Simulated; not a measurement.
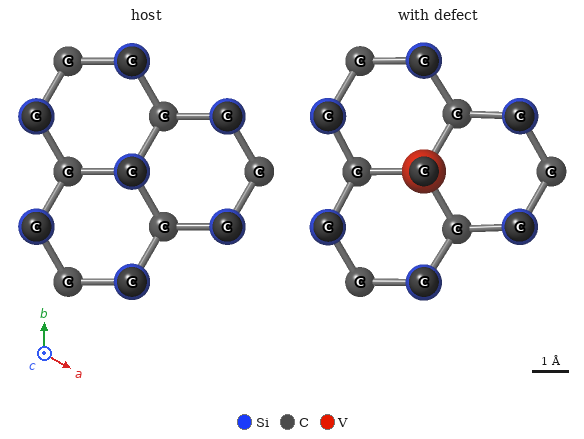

Left: perfect SiC. Right: the same region with one point defect, after relaxing the atoms in a supercell of 192 sites. The picture is a ball-and-stick view of the atoms within 4.6 Å of one point, in a slice 5.0 Å thick across the line of sight, seen along the c axis.

The calculation used DFT, PBEsol, PAW, plane waves. Settings: plane-wave cutoff 420 eV; k-point mesh 1 × 1 × 1; mesh shifted by (0.25, 0.25, 0.25); collinear spin. Fermi-Dirac smearing of 0.01 eV. The axes drawn are those of the host's conventional cell.

> What kind of defect was made?

A silicon atom is replaced by vanadium.

The charge state of the cell is 0.

> How does the lattice respond?

In the host the Si atom has 4 C at 1.87 to 1.89 Å; the V atom ends with 4 C at 1.95 to 1.98 Å. Of the host's atoms, a carbon atom moves furthest from its site, by 0.09 Å. The V atom itself moves 0.06 Å from where it was put. The cell's net moment is 1.00 μB.

The PBEsol relaxation behind this (192 atoms in its input) needed 11 s (wall time) on one NVIDIA GB200 GPU, with 8 threads of Arm Neoverse V2. The machine was shared with other jobs. The program was a development build.
